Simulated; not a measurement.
# KAl3H9: from a guess to a relaxed structure, part 4 of 4

Where does this trial cell of KAl3H9 go when cell and atoms are let free, and does the end survive a random kick?

DFT PBE, scalar-relativistic, plane waves, PAW. Earlier steps stand in the parts before.

### Step 6. Kicked and relaxed without symmetry

Atoms are moved at random (σ = 0.1 Å a coordinate) and the cell is strained at random (σ = 1.5 % a component).

File input.yaml:

```yaml
crystal:
  lattice:
    - [-3.5195407782, 0.036429773, 0.0513089868]
    - [0.0834498108, -0.0108473888, -5.8947008958]
    - [0.0691180838, -6.6169175115, -0.01265402]
  atoms:
    - { symbol: K, position: [0.5308926198, 0.5342133186, 0.5289559274] }
    - { symbol: Al, position: [1.0022262009, 1.0055758788, 0.7694549805] }
    - { symbol: Al, position: [0.9624757686, 1.0145273235, 0.2324414424] }
    - { symbol: Al, position: [-0.0299289861, 0.4742089819, -0.0196554514] }
    - { symbol: H, position: [0.4909692203, 0.9803863619, 0.7366237279] }
    - { symbol: H, position: [0.0560269001, 0.0723791411, 0.0033983743] }
    - { symbol: H, position: [0.0233139913, 0.9050573073, 0.5158998036] }
    - { symbol: H, position: [0.9988948762, 0.7033956809, 0.7989462749] }
    - { symbol: H, position: [-0.0731218433, 0.281485031, 0.7192595629] }
    - { symbol: H, position: [0.4577044407, 0.9973893853, 0.2398459387] }
    - { symbol: H, position: [1.0466445414, 0.6807368827, 0.1860383197] }
    - { symbol: H, position: [1.0192271111, 0.2562233224, 0.2771104127] }
    - { symbol: H, position: [0.5146751591, 0.4429354046, 0.0116806864] }
basis:
  ecutwfc: 420
kpoints:
  mp_grid: { grid: [6, 4, 4] }
hamiltonian:
  xc: pbe
scf:
  occupations: { method: gaussian, width: 0.2 }
  lower_state_search: "off"
output:
  forces: true
  stress: true
  eigenvalues: true
relax:
  adjacent_minimum: "off"
  f_tol: 0.025
  max_steps: 60
  cell: { stress_tol: 0.25 }
```

On the command line:

```
$ dft run input.yaml --threads 1 --pin off --max-ram 2560MiB --backend cpu --events-out ev --progress --plain --runs-dir out
```

What it wrote:

```text
Warning: RAYON_NUM_THREADS=1 ignored (pool sized by the plan → 1); use --threads N
Engine: dft, aarch64-unknown-linux-gnu
Pseudopotentials: kind: paw
Pseudopotential: K, paw, valence charge 9, recommended cutoff 420 eV (normal), K.paw
Pseudopotential: Al, paw, valence charge 3, recommended cutoff 420 eV (normal), Al.paw
Pseudopotential: H, paw, valence charge 1, recommended cutoff 420 eV (normal), H.paw
Functional definition: PBE
  parameter kappa = 0.804
  parameter beta = 0.06672455060314922
  exchange = pbe_x(kappa = kappa, mu = beta*pi^2/3)
  correlation = pbe_c(beta = beta)
Crystal: 13 atoms, lattice volume = 137.235 Å³
Basis set: ecut = 420 eV, 2669 PW (Γ), exchange–correlation on 48×80×90 points (8 copies of the dense FFT grid, shifted against one another)
Bands: 27, of which v1, the nominal top of the filled ones, is band 14 counted from 1 (13 counted from 0)
Symmetry: 1 space group operations
Space group: P1 (ITA 1), of the structure as read, at distance tolerance 5.2e-5 Å
k-points: 52 of 96 (time reversal used)
Non-local potential: K, projectors of the file, l = 0: 3, l = 1: 2, l = 2: 2
Non-local potential: Al, projectors of the file, l = 0: 2, l = 1: 2, l = 2: 1
Non-local potential: H, projectors of the file, l = 0: 2, l = 1: 1
PAW form: soft (Blöchl's): semilocal exchange-correlation on the pseudo side does not see the compensation charge
PAW one-centre angular grid: K, 110 points (default); XC on 64 Gauss nodes
PAW one-centre angular grid: Al, 110 points (default); XC on 64 Gauss nodes
PAW one-centre angular grid: H, 110 points (default); XC on 64 Gauss nodes
Initial density: superposition of atomic densities (neutral atoms: chi_scale 0, normalization atom), corrected by the library's trained network
Initial wavefunctions: pseudopotential atomic-orbital guess
Functional: x = pbe(κ = 0.804, μ = 0.2195149727645171), c = pbe(β = 0.06672455060314922)
SCF iter   1: F=—  HF=-3292.221342 eV  |F-HF|=—  |Δ(HF+E_count)|=         —  Δρ=4.69e-3  dr2=7.25e-2  ethr=1.77e-3  ⟨swp⟩=8.0  Hψ=8554  notcnv=0
preconditioner: auto → Kerker (q_TF=auto, 2.081 Å⁻¹)  [metal: Δε(μ)=0.011 eV  Ē_g=12.258 eV  σ=0.200 eV  W_gap=0.03  n_scr=18 (ndim 8)  ℏωp=15.8 eV  f_vac=0.000  D(μ)=0.47/eV (n_scr^D=0)]
SCF iter   2: F=—  HF=-3292.209427 eV  |F-HF|=—  |Δ(HF+E_count)|=   1.19e-2  Δρ=2.94e-3  dr2=3.14e-2  ethr=2.69e-4  ⟨swp⟩=1.0  Hψ=1820  notcnv=0
SCF iter   3: F=—  HF=-3292.200885 eV  |F-HF|=—  |Δ(HF+E_count)|=   8.54e-3  Δρ=7.08e-4  dr2=1.43e-3  ethr=1.16e-4  ⟨swp⟩=2.6  Hψ=1549  notcnv=0
SCF iter   4: F=—  HF=-3292.200733 eV  |F-HF|=—  |Δ(HF+E_count)|=   1.51e-4  Δρ=2.77e-4  dr2=2.60e-4  ethr=5.30e-6  ⟨swp⟩=2.0  Hψ=1400  notcnv=0
SCF iter   5: F=—  HF=-3292.200781 eV  |F-HF|=—  |Δ(HF+E_count)|=   4.79e-5  Δρ=9.30e-5  dr2=3.16e-5  ethr=9.62e-7  ⟨swp⟩=2.4  Hψ=1525  notcnv=0
SCF iter   6: F=—  HF=-3292.200869 eV  |F-HF|=—  |Δ(HF+E_count)|=   8.72e-5  Δρ=2.69e-5  dr2=2.91e-6  ethr=1.17e-7  ⟨swp⟩=2.0  Hψ=1708  notcnv=0
SCF iter   7: F=—  HF=-3292.200870 eV  |F-HF|=—  |Δ(HF+E_count)|=   1.24e-6  Δρ=8.17e-6  dr2=2.95e-7  ethr=1.08e-8  ⟨swp⟩=2.2  Hψ=1580  notcnv=0
SCF iter   8: F=-3292.200870 eV  HF=-3292.200870 eV  |F-HF|=7.38e-10  |Δ(HF+E_count)|=   1.20e-7  Δρ=2.74e-6  dr2=3.02e-8  ethr=3.70e-10  ⟨swp⟩=9.5  Hψ=7487  notcnv=0
SCF 1 converged in 8 iterations: F = -3292.200870 eV  dr2 = 3.02e-8
relax step   1: F+E_penalty+E_count = -3292.20086995 eV  Δ(F+E_penalty+E_count) = +0.000e0 eV  max|allowed force component| = 3.390e0 eV/Å  Δτ_max = 0.0000 Å  P = +3.469 GPa  Ω = 137.235 Å³  (8 SCF iters, dr2 threshold 1.00e-7 eV, accepted)
Crystal: 13 atoms, lattice volume = 139.195 Å³
Basis set: ecut = 420 eV, 2711 PW (Γ), exchange–correlation on 48×80×90 points (8 copies of the dense FFT grid, shifted against one another)
Initial density: handed on by an earlier stage of this run
Initial wavefunctions: those handed on with the density
iter 1 solved again at ethr=1.19e-3 eV; its pass at ethr=3.10e-3 eV (dr2=3.20e-1 eV) is discarded
SCF iter   1: F=—  HF=-3293.221733 eV  |F-HF|=—  |Δ(HF+E_count)|=         —  Δρ=1.55e-2  dr2=3.17e-1  ethr=1.19e-3  ⟨swp⟩=1.0  Hψ=9850  notcnv=0
preconditioner: auto → Kerker (q_TF=auto, 2.076 Å⁻¹)  [metal: Δε(μ)=0.088 eV  Ē_g=9.940 eV  σ=0.200 eV  W_gap=0.24  n_scr=18 (ndim 8)  ℏωp=13.7 eV  f_vac=0.000  D(μ)=0.45/eV (n_scr^D=0)]
SCF iter   2: F=—  HF=-3293.164964 eV  |F-HF|=—  |Δ(HF+E_count)|=   5.68e-2  Δρ=8.67e-3  dr2=1.12e-1  ethr=1.18e-3  ⟨swp⟩=1.0  Hψ=1404  notcnv=0
SCF iter   3: F=—  HF=-3293.133620 eV  |F-HF|=—  |Δ(HF+E_count)|=   3.13e-2  Δρ=8.76e-4  dr2=1.86e-3  ethr=4.16e-4  ⟨swp⟩=2.3  Hψ=1888  notcnv=0
SCF iter   4: F=—  HF=-3293.133989 eV  |F-HF|=—  |Δ(HF+E_count)|=   3.69e-4  Δρ=2.36e-4  dr2=2.24e-4  ethr=6.90e-6  ⟨swp⟩=2.1  Hψ=1900  notcnv=0
SCF iter   5: F=—  HF=-3293.133673 eV  |F-HF|=—  |Δ(HF+E_count)|=   3.16e-4  Δρ=7.61e-5  dr2=2.32e-5  ethr=8.30e-7  ⟨swp⟩=2.6  Hψ=1968  notcnv=0
SCF iter   6: F=—  HF=-3293.133678 eV  |F-HF|=—  |Δ(HF+E_count)|=   5.39e-6  Δρ=2.31e-5  dr2=2.27e-6  ethr=8.61e-8  ⟨swp⟩=2.3  Hψ=1920  notcnv=0
SCF iter   7: F=-3293.133679 eV  HF=-3293.133679 eV  |F-HF|=1.58e-9  |Δ(HF+E_count)|=   4.63e-7  Δρ=7.64e-6  dr2=2.15e-7  ethr=4.81e-9  ⟨swp⟩=6.8  Hψ=6644  notcnv=0
SCF 2 converged in 7 iterations: F = -3293.133679 eV  dr2 = 2.15e-7
relax step   2: F+E_penalty+E_count = -3293.13367852 eV  Δ(F+E_penalty+E_count) = -9.328e-1 eV  max|allowed force component| = 1.211e0 eV/Å  Δτ_max = 0.1950 Å  P = +1.359 GPa  Ω = 139.195 Å³  energy of the carried Pulay correction = -1.850e-3 eV  (7 SCF iters, dr2 threshold 1.30e-6 eV, accepted)
Crystal: 13 atoms, lattice volume = 140.163 Å³
Basis set: ecut = 420 eV, 2725 PW (Γ), exchange–correlation on 48×80×90 points (8 copies of the dense FFT grid, shifted against one another)
iter 1 solved again at ethr=6.52e-4 eV; its pass at ethr=3.10e-3 eV (dr2=1.76e-1 eV) is discarded
SCF iter   1: F=—  HF=-3293.335215 eV  |F-HF|=—  |Δ(HF+E_count)|=         —  Δρ=1.17e-2  dr2=1.89e-1  ethr=6.52e-4  ⟨swp⟩=1.0  Hψ=9431  notcnv=0
eigensolver tolerance schedule calibrated: the retry pair's looser diagonalisation under-reported the residual by θ = 0.07 (0.10/decade); ethr = c·dr2/N_el runs at the constant in force after the calibration composes with the one it found (an armed cap, an earlier calibration), c = 9.7e-2
preconditioner: auto → Kerker (q_TF=auto, 2.073 Å⁻¹)  [metal: Δε(μ)=0.084 eV  Ē_g=9.861 eV  σ=0.200 eV  W_gap=0.23  n_scr=20 (ndim 8)  ℏωp=13.7 eV  f_vac=0.000  D(μ)=0.51/eV (n_scr^D=0)]
SCF iter   2: F=—  HF=-3293.305881 eV  |F-HF|=—  |Δ(HF+E_count)|=   2.93e-2  Δρ=6.72e-3  dr2=7.65e-2  ethr=6.52e-4  ⟨swp⟩=1.0  Hψ=1404  notcnv=0
SCF iter   3: F=—  HF=-3293.284270 eV  |F-HF|=—  |Δ(HF+E_count)|=   2.16e-2  Δρ=9.32e-4  dr2=4.00e-3  ethr=2.74e-4  ⟨swp⟩=1.9  Hψ=1857  notcnv=0
SCF iter   4: F=—  HF=-3293.283930 eV  |F-HF|=—  |Δ(HF+E_count)|=   3.40e-4  Δρ=3.39e-4  dr2=4.63e-4  ethr=1.43e-5  ⟨swp⟩=2.0  Hψ=2054  notcnv=0
SCF iter   5: F=—  HF=-3293.283535 eV  |F-HF|=—  |Δ(HF+E_count)|=   3.95e-4  Δρ=1.05e-4  dr2=3.46e-5  ethr=1.66e-6  ⟨swp⟩=2.5  Hψ=2122  notcnv=0
SCF iter   6: F=—  HF=-3293.283551 eV  |F-HF|=—  |Δ(HF+E_count)|=   1.64e-5  Δρ=2.98e-5  dr2=3.24e-6  ethr=1.24e-7  ⟨swp⟩=2.2  Hψ=2030  notcnv=0
SCF iter   7: F=-3293.283553 eV  HF=-3293.283553 eV  |F-HF|=7.60e-8  |Δ(HF+E_count)|=   2.00e-6  Δρ=9.09e-6  dr2=3.34e-7  ethr=4.66e-9  ⟨swp⟩=7.7  Hψ=7179  notcnv=0
SCF 3 converged in 7 iterations: F = -3293.283553 eV  dr2 = 3.34e-7
relax step   3: F+E_penalty+E_count = -3293.28355337 eV  Δ(F+E_penalty+E_count) = -1.499e-1 eV  max|allowed force component| = 1.763e-1 eV/Å  Δτ_max = 0.2000 Å  P = -0.004 GPa  Ω = 140.163 Å³  energy of the carried Pulay correction = -2.753e-3 eV  (7 SCF iters, dr2 threshold 1.30e-6 eV, accepted)
[... 11 lines left out ...]
relax step   4: F+E_penalty+E_count = -3293.28287246 eV  Δ(F+E_penalty+E_count) = +6.809e-4 eV  max|allowed force component| = 2.054e-1 eV/Å  Δτ_max = 0.1899 Å  P = -0.074 GPa  Ω = 142.037 Å³  energy of the carried Pulay correction = -4.486e-3 eV  (6 SCF iters, dr2 threshold 1.30e-6 eV, accepted)
[... 11 lines left out ...]
relax step   5: F+E_penalty+E_count = -3293.31073366 eV  Δ(F+E_penalty+E_count) = -2.786e-2 eV  max|allowed force component| = 4.728e-2 eV/Å  Δτ_max = 0.1095 Å  P = -0.075 GPa  Ω = 140.875 Å³  energy of the carried Pulay correction = -3.415e-3 eV  (6 SCF iters, dr2 threshold 1.30e-6 eV, accepted)
[... 11 lines left out ...]
relax step   6: F+E_penalty+E_count = -3293.31147966 eV  Δ(F+E_penalty+E_count) = -7.460e-4 eV  max|allowed force component| = 4.592e-2 eV/Å  Δτ_max = 0.0271 Å  P = +0.144 GPa  Ω = 139.901 Å³  energy of the carried Pulay correction = -2.509e-3 eV  (6 SCF iters, dr2 threshold 1.40e-7 eV, rejected (line search))
[... 12 lines left out ...]
relax step   7: F+E_penalty+E_count = -3293.31201062 eV  Δ(F+E_penalty+E_count) = -1.277e-3 eV  max|allowed force component| = 2.539e-2 eV/Å  Δτ_max = 0.0135 Å  P = +0.018 GPa  Ω = 140.710 Å³  energy of the carried Pulay correction = -3.262e-3 eV  (8 SCF iters, accepted)
[... 12 lines left out ...]
relax step   8: F+E_penalty+E_count = -3293.31245779 eV  Δ(F+E_penalty+E_count) = -4.472e-4 eV  max|allowed force component| = 1.055e-2 eV/Å  Δτ_max = 0.0276 Å  P = -0.012 GPa  Ω = 140.902 Å³  energy of the carried Pulay correction = -3.440e-3 eV  (7 SCF iters, dr2 threshold 4.03e-8 eV, accepted)
Basis set: ecut = 420 eV, 2737 PW (Γ), exchange–correlation on 48×80×96 points (8 copies of the dense FFT grid, shifted against one another)
Initial wavefunctions: pseudopotential atomic-orbital guess (no wavefunctions were taken with the density)
iter 1 solved again at ethr=6.86e-7 eV; its pass at ethr=3.10e-3 eV (dr2=1.85e-4 eV) is discarded
SCF iter   1: F=—  HF=-3293.316553 eV  |F-HF|=—  |Δ(HF+E_count)|=         —  Δρ=2.45e-4  dr2=4.17e-6  ethr=6.86e-7  ⟨swp⟩=2.5  Hψ=11353  notcnv=0
preconditioner: auto → Kerker (q_TF=auto, 2.072 Å⁻¹)  [metal: Δε(μ)=0.067 eV  Ē_g=9.888 eV  σ=0.200 eV  W_gap=0.18  n_scr=20 (ndim 8)  ℏωp=13.6 eV  f_vac=0.000  D(μ)=0.57/eV (n_scr^D=0)]
SCF iter   2: F=—  HF=-3293.317234 eV  |F-HF|=—  |Δ(HF+E_count)|=   6.81e-4  Δρ=1.26e-4  dr2=1.11e-6  ethr=1.54e-8  ⟨swp⟩=2.0  Hψ=1918  notcnv=0
SCF iter   3: F=—  HF=-3293.317565 eV  |F-HF|=—  |Δ(HF+E_count)|=   3.32e-4  Δρ=3.52e-6  dr2=4.64e-9  ethr=4.12e-9  ⟨swp⟩=2.0  Hψ=1921  notcnv=0
SCF iter   4: F=-3293.317565 eV  HF=-3293.317565 eV  |F-HF|=1.24e-8  |Δ(HF+E_count)|=   1.28e-8  Δρ=1.27e-6  dr2=1.05e-9  ethr=1.20e-11  ⟨swp⟩=6.1  Hψ=5210  notcnv=0
SCF 9 converged in 4 iterations: F = -3293.317565 eV  dr2 = 1.05e-9
relax step   9: F+E_penalty+E_count = -3293.31756536 eV  Δ(F+E_penalty+E_count) = -5.108e-3 eV  max|allowed force component| = 1.062e-2 eV/Å  Δτ_max = 0.0000 Å  P = +0.021 GPa  Ω = 140.902 Å³  stress off target by 7.64e-2 GPa  SCF on the basis re-selected at this cell (its energy is not comparable with the rows above)  (4 SCF iters)
basis re-selected at this cell: Δ(F+E_penalty+E_count) = -5.108e-3 eV, ΔP = +0.033 GPa vs the last step (what re-selecting the basis moved, of the pressure what is left beyond the Pulay correction that the steps carried, after the strain that the cell walked since its last selection, with what the two solves' SCF thresholds leave and, on support functions, any second-order correction that the steps lacked; it is no measure of the basis error at this ecutwfc). The dense FFT grid was sized anew with the basis: this SCF ran on 24×40×48 points, the steps before it on 24×40×45, so part of this shift can come from that change (see relax.cell in the input reference). This SCF's stress stands 7.64e-2 GPa from its target on what of the cell is left free (relax.cell.stress_tol is 2.50e-1 GPa) and its largest allowed force component is 1.06e-2 eV/Å (relax.f_tol is 2.50e-2 eV/Å): within both
SCF converged after 4 iterations
Free energy (F): -3293.317565 eV
Harris-Foulkes:  -3293.317565 eV  (|F-HF|=1.24e-8)
Internal energy: -3293.306264 eV  (E = F + TS)
E sigma→0 (E₀):  -3293.311915 eV
Entropy (-TS):   -0.011301 eV (-0.869 meV/atom)
Fermi energy:    4.629867 eV
--- Per-component energies (eV) ---
  E_band       = -144.928059
  E_kinetic    = 447.010268
  E_local      = -786.832317  (includes V_loc(G=0)·N_el)
  E_nonlocal   = 56.226883
  E_hartree    = 270.310227
  E_xc         = -335.583983
  E_vxc        = -356.583194  (∫ρ·V_xc dr)
  E_paw        = -2188.225750  (= ΣΔE_a)
  E_vpaw       = -45.359071  (= ΣTr[D̂ρ^β])
  E_aug_tail   = -0.011208  (compensation charges beyond the density's cutoff)
  E_ewald      = -756.200385
  E_smearing   = -0.011301  (= −TS)
  E_closure    = 0.000000  (closes the sum)
  Σ components = -3293.317565   (vs F -3293.317565, Δ=0.00e0)
--- Forces (eV/Å), atoms counted from 1 ---
  atom   1  K      0.00008065     0.00180090     0.00431235
  atom   2  Al     0.00026601     0.00242429    -0.00011850
  atom   3  Al    -0.00121642    -0.00088817     0.00821926
  atom   4  Al    -0.00149497    -0.00186618     0.00331503
  atom   5  H      0.00046034     0.00177483     0.00284950
  atom   6  H      0.00074616    -0.00171130    -0.00296561
  atom   7  H     -0.00005096     0.00036273    -0.00308435
  atom   8  H     -0.00050907     0.00287093    -0.00135847
  atom   9  H     -0.00028900     0.00542392     0.00061814
  atom  10  H      0.00098185    -0.00187097     0.00062176
  atom  11  H      0.00057273     0.00010105    -0.01061882
  atom  12  H     -0.00020499    -0.00488612     0.00250248
  atom  13  H      0.00065820    -0.00353577    -0.00431594
  max |Σ_I F_I| component: 2.32e-5 eV/Å
--- Stress (GPa, compression-positive) ---
        0.011679       0.012607       0.020170
        0.012607       0.057005      -0.039931
        0.020170      -0.039940      -0.006539
  P = ⅓ Tr σ = 0.0207 GPa (0.207 kbar)
--- Band table (eV; the first three rows and the last of 52) ---
  k-point 0: bands = ["-27.3697", "-10.9027", "-10.8870", "-10.6895", "-6.3435", "-3.8732", "-3.3958", "-2.2632", "-1.4658", "-0.2980", "0.3169", "0.9959", "1.4894", "5.9317", "6.7667", "6.9021", "7.4983", "8.0167", "8.5572", "8.9061", "8.9669", "9.5214", "10.0457", "10.2087", "10.6455", "10.9703", "11.2693"]
  k-point 1: bands = ["-27.3697", "-10.9062", "-10.8870", "-10.6895", "-6.1896", "-4.5841", "-2.9392", "-2.0661", "-1.1362", "-0.4783", "0.0678", "1.1240", "1.3607", "6.0826", "6.8382", "6.9139", "7.3174", "7.7936", "8.1354", "8.5935", "9.2411", "9.5145", "10.1015", "10.5209", "10.6436", "11.1339", "11.2872"]
  k-point 2: bands = ["-27.3697", "-10.9097", "-10.8869", "-10.6895", "-5.9423", "-5.1075", "-2.7666", "-1.8929", "-0.7839", "-0.5445", "0.0707", "0.6085", "1.4861", "6.5391", "6.8813", "6.9308", "7.1517", "7.5345", "7.8687", "7.8946", "9.3558", "9.7672", "10.1735", "10.7104", "10.8117", "11.0031", "11.3580"]
  k-point 51: bands = ["-27.3268", "-11.1667", "-10.8226", "-10.8036", "-3.8113", "-3.3019", "-3.1154", "-1.7658", "-1.4845", "-1.3816", "-1.2827", "0.7984", "1.0105", "4.5692", "5.4608", "5.6824", "6.4077", "7.3675", "7.3720", "7.5616", "8.2973", "8.3608", "9.2917", "9.6259", "9.9523", "10.4738", "11.5409"]
--- Relaxed structure (8 steps of the walk, 7 accepted, 1 SCFs on fresh bases) ---
  F+E_penalty+E_count = -3293.31756536 eV   max|allowed force component| = 1.062e-2 eV/Å   (the final SCF, on the basis selected at the relaxed cell)
  cell:  # Å, volume = 140.9021 Å³
    - [-3.5617591642535738, 0.0006297913093274809, 0.0019878988111918794]
    - [0.003729071143599924, 0.11481439596720158, -5.847144759715329]
    - [0.0029603315005136957, -6.768175258322465, 0.1287824158137713]
  atoms:
    - { symbol: K, position: [0.5002060645368464, 0.5410735148248554, 0.47771991628830707] }
    - { symbol: Al, position: [1.00014358929748, 0.9963109913087186, 0.7568086885729671] }
    - { symbol: Al, position: [0.9999827960393787, 0.9968970543721704, 0.2506667261205857] }
    - { symbol: Al, position: [-0.00025144955919674213, 0.471769411259233, -0.023113938819933705] }
    - { symbol: H, position: [0.5000955134347929, 0.9851337621419901, 0.7531962769943175] }
    - { symbol: H, position: [0.0003099071613683733, 0.08518815811596141, 0.00478346354286327] }
    - { symbol: H, position: [-8.842661620720024e-6, 0.9036465599369496, 0.5037067823756872] }
    - { symbol: H, position: [0.999616438014708, 0.6972474726319888, 0.8045392207148331] }
    - { symbol: H, position: [0.00010509377379106931, 0.2907243297834249, 0.7298206891360497] }
    - { symbol: H, position: [0.500016919104708, 0.9738293479764344, 0.2528045892852996] }
    - { symbol: H, position: [0.999815509220159, 0.6974365615998039, 0.17776490160305464] }
    - { symbol: H, position: [1.0002203345687461, 0.27396099527787054, 0.3167186042737434] }
    - { symbol: H, position: [0.4997481271688391, 0.43529586077059945, -0.005415920087773781] }
```

Run time: 2.3 min. Hardware: 1 thread of Arm Neoverse V2, shared host; peak memory 0.44 GiB.

Relaxation path:

```
step  energy from step 1 (eV/cell)  largest force component (eV/Å)  pressure (GPa)  volume (Å³)
   1                        0.0000                          3.3901            3.47       137.24
   2                       -0.9328                          1.2107            1.36       139.20
   3                       -1.0827                          0.1763            0.00       140.16
   4                       -1.0820                          0.2054           -0.07       142.04
   5                       -1.1099                          0.0473           -0.08       140.87
   6                       -1.1106                          0.0459            0.14       139.90
   7                       -1.1111                          0.0254            0.02       140.71
   8                       -1.1116                          0.0106           -0.01       140.90
   9                       -1.1167                          0.0106            0.02       140.90
```

Step 1 is the start. Step 9 repeats the geometry before it on a plane-wave basis chosen anew for that cell, so its energy need not be comparable with the rows above. Step 6 was tried and not accepted.

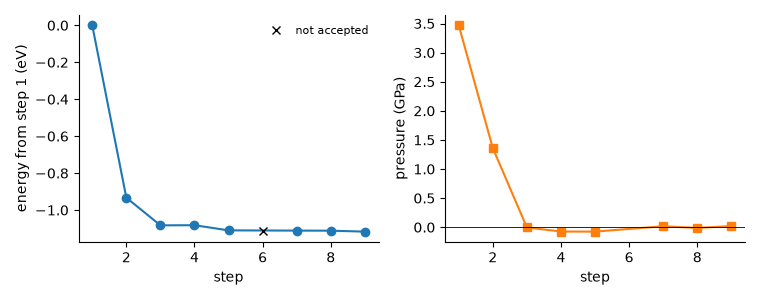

Energy and pressure along the relaxation.

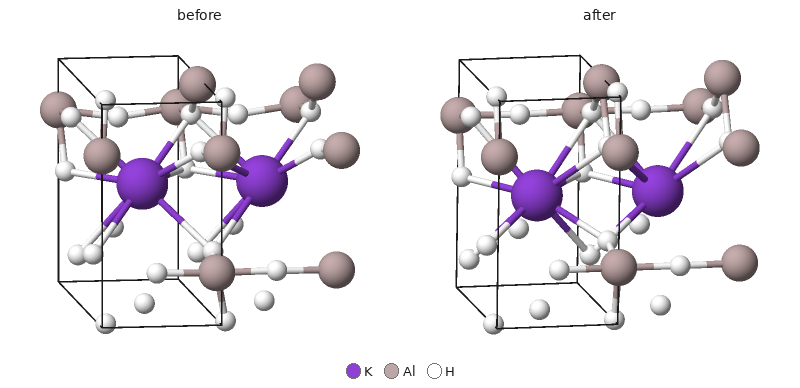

The structure before (left) and after (right) the relaxation, drawn at the same scale.

|  | before | after | change |
| --- | --- | --- | --- |
| a (Å) | 3.520 | 3.562 | +1.2 % |
| b (Å) | 5.895 | 5.848 | -0.8 % |
| c (Å) | 6.617 | 6.769 | +2.3 % |
| α (°) | 89.78 | 92.21 | +2.7 % |
| β (°) | 91.19 | 90.03 | -1.3 % |
| γ (°) | 91.65 | 90.07 | -1.7 % |
| volume (Å³/atom) | 10.56 | 10.84 | +2.7 % |
| shortest distance (Å) | 1.464 | 1.664 | +13.7 % |
| space group (0.01 Å) | P1 | P1 | same |

Change from the reference: -0.5 meV/atom, +0.8 % in volume. At a tolerance of 0.1 Å, which suits this loose relaxation, its space group is Pm.

### Step 7. Summary of results

What follows sums up all 4 parts. Changes of volume or cell count from the first structure of part 1.

```
                                                              quantity                                                                      value
                                symmetry at the end (tolerance 0.05 Å)                                                  space group Pmm2 (No. 25)
                                                     conventional cell  a = 3.565 Å, b = 6.764 Å, c = 5.799 Å, α = 90.00°, β = 90.00°, γ = 90.00°
                                                                volume                                                              10.76 Å³/atom
energy over the elements (uncorrected; H, N, O, F and Cl as molecules)                                                              -0.01 eV/atom
                                                       gap on the mesh                                                               none (metal)
```

In words: The space group Pmm2 (No. 25) is kept, and the volume per atom grows by 4.7 % from the first guess. The formation energy of this structure is too near zero to say whether it is bound against the elements. The kick test gives no clear verdict at this accuracy.
